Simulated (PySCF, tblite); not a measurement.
# C2H15NO4Si3Zn, an adsorbate on a surface model (Si site with back bonds O[SiH3], O[SiH3], O): infrared bands, interaction energy, NMR shifts and electronic excitations, part 2 of 4

tblite 0.8.0 and PySCF 2.14.0. Atoms count from 0, parts from 1. Earlier steps stand in the parts before.

### 4 Counterpoise and decomposition: PBE0-D3(BJ)/def2-SVP

What the job is given:

```
{"job": {"kind": "inter", "xc": "PBE0", "basis": "def2-SVP", "disp": "d3bj", "pairs": false}, "charge": 0, "multiplicity": 1, "parts": [{"atoms": "0-18", "charge": 0, "multiplicity": 1}, {"atoms": "19-25", "charge": 0, "multiplicity": 1}]}
Si    -0.461798    -0.074914     1.216754
O     -1.162894    -1.169983     0.180176
Si    -1.165989    -1.356771    -1.408023
O     -1.262450     1.323911     1.025573
Si    -1.688754     2.394671    -0.097243
O     -0.779753    -0.650787     2.705402
O      1.072744     0.006095     0.936905
Zn     2.231594    -1.055226    -0.049724
C      3.916673    -0.842771    -1.095346
H     -1.908532    -0.302489    -2.090245
H     -1.765089    -2.686371    -1.543896
H      0.245515    -1.382439    -1.889698
H     -2.991001     1.977268    -0.630836
H     -1.783186     3.637883     0.664630
H     -0.710671     2.475629    -1.183711
H     -1.621778    -0.417845     3.085440
H      4.725031    -1.404910    -0.640447
H      3.815214    -1.195614    -2.115557
H      4.227303     0.195387    -1.139421
C      1.643130    -3.012782     2.244948
N      1.402143    -2.921511     0.798424
H      2.703016    -3.186707     2.427450
H      1.348482    -2.069928     2.699873
H      1.065380    -3.819569     2.704034
H      0.417237    -2.695043     0.668173
H      1.559858    -3.832452     0.372334
```

Method: PBE0-D3(BJ)/def2-SVP interaction energy, counterpoise and uncorrected, gas phase.

Output:

```text
part 1, own basis, geometry of the cluster
coarse grid: 77296 points
cycle   1  E = -2990.9829996731  dE =  7.555e-01  |g| = 1.429e+00  |ddm| = 4.500e+00
cycle   2  E = -2990.2664459042  dE =  7.166e-01  |g| = 2.345e+00  |ddm| = 3.021e+00
cycle   3  E = -2991.3457256900  dE = -1.079e+00  |g| = 3.148e-01  |ddm| = 2.147e+00
cycle   4  E = -2991.3644301955  dE = -1.870e-02  |g| = 1.268e-01  |ddm| = 3.504e-01
cycle   5  E = -2991.3674135248  dE = -2.983e-03  |g| = 2.890e-02  |ddm| = 1.138e-01
cycle   6  E = -2991.3675829668  dE = -1.694e-04  |g| = 9.490e-03  |ddm| = 3.531e-02
cycle   7  E = -2991.3675995213  dE = -1.655e-05  |g| = 2.383e-03  |ddm| = 8.479e-03
cycle   8  E = -2991.3676005979  dE = -1.077e-06  |g| = 5.770e-04  |ddm| = 2.324e-03
final grid: 158576 points
cycle   9  E = -2991.3675747597  dE = -4.751e-09  |g| = 8.341e-04  |ddm| = 1.754e-03
cycle  10  E = -2991.3675745903  dE =  1.693e-07  |g| = 1.292e-03  |ddm| = 1.493e-03
cycle  11  E = -2991.3675748799  dE = -2.896e-07  |g| = 9.291e-05  |ddm| = 9.151e-04
cycle  12  E = -2991.3675748815  dE = -1.631e-09  |g| = 1.839e-05  |ddm| = 8.222e-05
cycle  13  E = -2991.3675748816  dE = -6.730e-11  |g| = 5.796e-06  |ddm| = 1.950e-05
converged SCF energy = -2991.3675748816

part 2, own basis, geometry of the cluster
coarse grid: 5248 points
cycle   1  E = -95.6317249443  dE = -2.733e-02  |g| = 3.211e-01  |ddm| = 2.310e+00
cycle   2  E = -95.6253213017  dE =  6.404e-03  |g| = 3.723e-01  |ddm| = 6.110e-01
cycle   3  E = -95.6565335549  dE = -3.121e-02  |g| = 2.951e-02  |ddm| = 3.295e-01
cycle   4  E = -95.6566949233  dE = -1.614e-04  |g| = 1.019e-02  |ddm| = 2.850e-02
cycle   5  E = -95.6567174511  dE = -2.253e-05  |g| = 2.873e-03  |ddm| = 9.826e-03
cycle   6  E = -95.6567194127  dE = -1.962e-06  |g| = 1.741e-04  |ddm| = 2.323e-03
final grid: 49064 points
cycle   7  E = -95.6652129951  dE = -1.081e-05  |g| = 5.927e-03  |ddm| = 1.329e-02
cycle   8  E = -95.6652104817  dE =  2.513e-06  |g| = 6.830e-03  |ddm| = 1.084e-02
cycle   9  E = -95.6652215606  dE = -1.108e-05  |g| = 3.702e-04  |ddm| = 5.866e-03
cycle  10  E = -95.6652215886  dE = -2.801e-08  |g| = 1.048e-04  |ddm| = 3.265e-04
cycle  11  E = -95.6652215910  dE = -2.400e-09  |g| = 1.155e-05  |ddm| = 8.574e-05
cycle  12  E = -95.6652215911  dE = -3.251e-11  |g| = 8.058e-07  |ddm| = 1.451e-05
converged SCF energy = -95.6652215911

part 1, own basis, relaxed alone
coarse grid: 77296 points
cycle   1  E = -2990.9882099038  dE =  8.320e-01  |g| = 1.439e+00  |ddm| = 4.520e+00
cycle   2  E = -2990.2546521246  dE =  7.336e-01  |g| = 2.374e+00  |ddm| = 3.109e+00
cycle   3  E = -2991.3607053697  dE = -1.106e+00  |g| = 2.705e-01  |ddm| = 2.227e+00
cycle   4  E = -2991.3736898745  dE = -1.298e-02  |g| = 1.370e-01  |ddm| = 3.393e-01
cycle   5  E = -2991.3772186197  dE = -3.529e-03  |g| = 2.967e-02  |ddm| = 1.187e-01
cycle   6  E = -2991.3774027837  dE = -1.842e-04  |g| = 8.784e-03  |ddm| = 3.613e-02
cycle   7  E = -2991.3774178515  dE = -1.507e-05  |g| = 2.254e-03  |ddm| = 8.433e-03
cycle   8  E = -2991.3774188134  dE = -9.619e-07  |g| = 5.542e-04  |ddm| = 2.171e-03
final grid: 158576 points
cycle   9  E = -2991.3773650238  dE = -1.937e-08  |g| = 7.707e-04  |ddm| = 2.022e-03
cycle  10  E = -2991.3773648939  dE =  1.298e-07  |g| = 1.158e-03  |ddm| = 1.380e-03
cycle  11  E = -2991.3773651284  dE = -2.345e-07  |g| = 7.069e-05  |ddm| = 8.235e-04
cycle  12  E = -2991.3773651294  dE = -9.568e-10  |g| = 1.752e-05  |ddm| = 6.711e-05
converged SCF energy = -2991.3773651294

part 2, own basis, relaxed alone
coarse grid: 5248 points
cycle   1  E = -95.6321287268  dE = -1.073e-02  |g| = 3.240e-01  |ddm| = 2.318e+00
cycle   2  E = -95.6252986051  dE =  6.830e-03  |g| = 3.771e-01  |ddm| = 6.168e-01
cycle   3  E = -95.6572958147  dE = -3.200e-02  |g| = 2.805e-02  |ddm| = 3.330e-01
cycle   4  E = -95.6574420712  dE = -1.463e-04  |g| = 9.501e-03  |ddm| = 2.741e-02
cycle   5  E = -95.6574612935  dE = -1.922e-05  |g| = 2.879e-03  |ddm| = 9.312e-03
cycle   6  E = -95.6574632515  dE = -1.958e-06  |g| = 1.688e-04  |ddm| = 2.319e-03
final grid: 49064 points
cycle   7  E = -95.6661454439  dE = -9.838e-06  |g| = 5.765e-03  |ddm| = 1.200e-02
cycle   8  E = -95.6661429009  dE =  2.543e-06  |g| = 6.715e-03  |ddm| = 1.075e-02
cycle   9  E = -95.6661535629  dE = -1.066e-05  |g| = 3.445e-04  |ddm| = 5.713e-03
cycle  10  E = -95.6661535875  dE = -2.456e-08  |g| = 1.003e-04  |ddm| = 3.125e-04
cycle  11  E = -95.6661535896  dE = -2.173e-09  |g| = 1.169e-05  |ddm| = 7.802e-05
cycle  12  E = -95.6661535897  dE = -3.337e-11  |g| = 7.813e-07  |ddm| = 1.688e-05
converged SCF energy = -95.6661535897

cluster
final grid: 207640 points
cycle   1  E = -3087.0813541603  dE = -4.022e-02  |g| = 7.222e-02  |ddm| = 9.661e-01
cycle   2  E = -3087.0817984766  dE = -4.443e-04  |g| = 7.741e-02  |ddm| = 1.560e-01
cycle   3  E = -3087.0828653011  dE = -1.067e-03  |g| = 1.550e-02  |ddm| = 6.550e-02
cycle   4  E = -3087.0829104715  dE = -4.517e-05  |g| = 4.723e-03  |ddm| = 1.763e-02
cycle   5  E = -3087.0829141255  dE = -3.654e-06  |g| = 3.042e-03  |ddm| = 7.065e-03
cycle   6  E = -3087.0829159468  dE = -1.821e-06  |g| = 4.388e-04  |ddm| = 2.733e-03
cycle   7  E = -3087.0829159831  dE = -3.633e-08  |g| = 1.521e-04  |ddm| = 4.588e-04
cycle   8  E = -3087.0829159873  dE = -4.180e-09  |g| = 3.898e-05  |ddm| = 1.392e-04
cycle   9  E = -3087.0829159876  dE = -2.710e-10  |g| = 1.457e-05  |ddm| = 4.064e-05
converged SCF energy = -3087.0829159876

part 1 in the basis of the cluster
final grid: 207640 points
cycle   1  E = -2991.3742878477  dE = -6.716e-03  |g| = 1.537e-02  |ddm| = 4.924e-01
cycle   2  E = -2991.3742956063  dE = -7.759e-06  |g| = 1.845e-02  |ddm| = 3.828e-02
cycle   3  E = -2991.3743425764  dE = -4.697e-05  |g| = 2.873e-03  |ddm| = 1.310e-02
cycle   4  E = -2991.3743436121  dE = -1.036e-06  |g| = 1.472e-03  |ddm| = 3.413e-03
cycle   5  E = -2991.3743440178  dE = -4.057e-07  |g| = 3.844e-04  |ddm| = 1.354e-03
cycle   6  E = -2991.3743440443  dE = -2.645e-08  |g| = 7.492e-05  |ddm| = 3.556e-04
cycle   7  E = -2991.3743440455  dE = -1.204e-09  |g| = 2.266e-05  |ddm| = 8.152e-05
cycle   8  E = -2991.3743440456  dE = -1.100e-10  |g| = 5.830e-06  |ddm| = 2.375e-05
converged SCF energy = -2991.3743440456

part 2 in the basis of the cluster
final grid: 207640 points
cycle   1  E = -95.6695152661  dE = -4.293e-03  |g| = 1.740e-02  |ddm| = 3.472e-01
cycle   2  E = -95.6695656790  dE = -5.041e-05  |g| = 1.868e-02  |ddm| = 3.857e-02
cycle   3  E = -95.6696421741  dE = -7.650e-05  |g| = 2.743e-03  |ddm| = 1.783e-02
cycle   4  E = -95.6696442700  dE = -2.096e-06  |g| = 6.381e-04  |ddm| = 3.797e-03
cycle   5  E = -95.6696443733  dE = -1.033e-07  |g| = 9.830e-05  |ddm| = 6.234e-04
cycle   6  E = -95.6696443758  dE = -2.513e-09  |g| = 2.060e-05  |ddm| = 1.186e-04
cycle   7  E = -95.6696443759  dE = -1.208e-10  |g| = 1.919e-06  |ddm| = 3.033e-05
converged SCF energy = -95.6696443759

Interaction energy (kcal/mol)
  counterpoise      -28.569
  uncorrected       -35.594
  dispersion part    -4.142
  deformation         7.522
  binding           -21.047

Decomposition of the uncorrected value (kcal/mol)
  electrostatic     -44.795
  Pauli              39.560
  orbital           -26.217
  dispersion         -4.142

Charge of each part in the cluster: -0.108 0.108
```

Run time: 2.1 min. Hardware: 1 thread of Intel Xeon Platinum 8488C, shared host; peak memory 1 GiB.

Contacts at this geometry (a selection, picked against the atoms' radii; other short pairs can be missing):

| atoms | distance (Å) | kind (by distance and angle) | angle (°) |
| --- | --- | --- | --- |
| Zn7···N20 | 2.21 | coordination | – |
| H24···O1 | 2.25 | hydrogen bond | 149 |
| Zn7···H24 | 2.55 | inside the van der Waals sum | – |
| Zn7···C19 | 3.07 | inside the van der Waals sum | – |

The decomposition goes in steps from the parts' own densities: electrostatics between them unchanged, then the rise on making their orbitals orthogonal (called Pauli here; it holds the exchange-correlation between the parts too, so it can be small or negative at long range), then orbital relaxation, then the dispersion term. Charges of the parts share the cluster's density out in proportion to the parts' own densities.

The SCF energies in the log hold no dispersion term; the tabulated energies do.

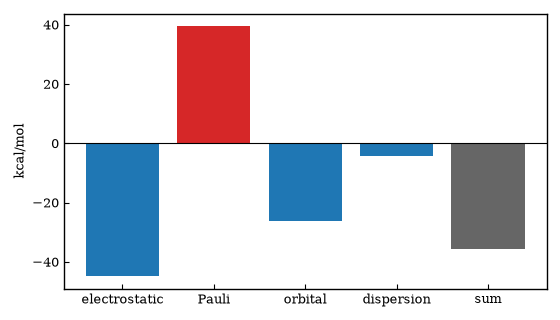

The terms of the uncorrected interaction energy.

The parts:

| part | SMILES | deformation (kcal/mol) | HOMO alone (eV) | charge in the cluster (e) |
| --- | --- | --- | --- | --- |
| 1 | [CH3][Zn][O][Si](O)(O[SiH3])O[SiH3] | 6.94 | -8.06 | -0.108 |
| 2 | CN | 0.58 | -6.44 | 0.108 |

(Part 2 of 4 ends here.)
